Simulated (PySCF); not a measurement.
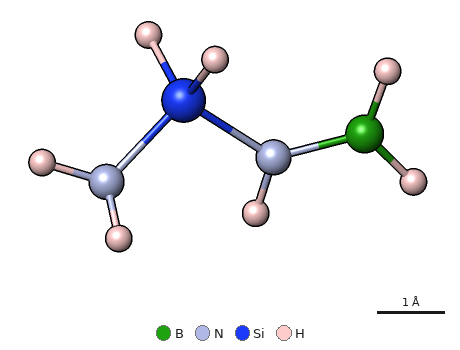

This is the input geometry for a relaxation of BSiN₂H₇. A ball-and-stick model, seen from a free direction.

The start comes from GFN2-xTB. Its atoms were then displaced at random by about 0.01 Å.

All numbers below come from PySCF 2.14.0, density-fitted response routines, PBE0-D3(BJ)/def2-SVP geometry optimisation, gas phase.

```xyz
11

B     2.1177    0.0478   -0.2523
N     0.7777    0.3121    0.1245
Si   -0.6773   -0.6359   -0.1307
N    -1.8895    0.5124    0.1387
H     2.9419    0.8202    0.0373
H     2.3256   -0.8773   -0.8949
H     0.6299    1.1405    0.6854
H    -0.8135   -1.6401    0.9189
H    -0.5816   -1.2334   -1.4370
H    -2.8680    0.1592    0.2075
H    -1.9249    1.3687   -0.3732
```

### Where does the relaxation end?

After 11 geometry steps the energy has fallen by 27.8 kJ/mol. H7 moves most after the best rigid fit: 0.58 Å. Largest moves by element: H 0.58 Å, N 0.24 Å, B 0.15 Å, Si 0.11 Å. Some distances before and after: B1–H6 1.145 → 1.211 Å, Si3–H9 1.440 → 1.492 Å, B1–H5 1.166 → 1.211 Å, Si3–H8 1.459 → 1.494 Å. Bond angles that change, for instance: N2–Si3–N4 101.8° → 109.3°, H10–N4–H11 106.9° → 111.6°, Si3–N4–H10 116.9° → 120.3°. Among other motions, groups turn about N2–Si3 by about 30°, Si3–N4 by about 20°. Cost: 30 s on 1 thread of Arm Neoverse V1, on a shared host.

Step by step:

| step | E − E(0), kJ/mol |
| --- | --- |
| 0 | 0.00 |
| 1 | -23.81 |
| 2 | -25.00 |
| 3 | -25.60 |
| 4 | -26.40 |
| 5 | -26.96 |
| 6 | -27.38 |
| 7 | -27.59 |
| 8 | -27.70 |
| 9 | -27.79 |
| 10 | -27.83 |
| 11 | -27.85 |

Final geometry:

```xyz
11

B     2.0644    0.1451   -0.3547
N     0.8514    0.2281    0.3411
Si   -0.6540   -0.6081   -0.0223
N    -1.9428    0.5334   -0.0672
H     3.0205    0.7837    0.0269
H     2.1390   -0.5639   -1.3336
H     0.8240    0.8470    1.1479
H    -1.0312   -1.5624    1.0635
H    -0.3693   -1.3530   -1.2832
H    -2.8538    0.2900    0.3015
H    -2.0102    1.2344   -0.7958
```

The end point in the same view:

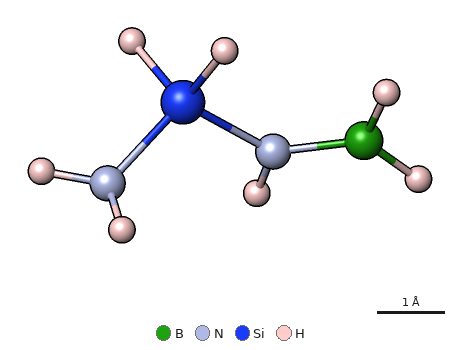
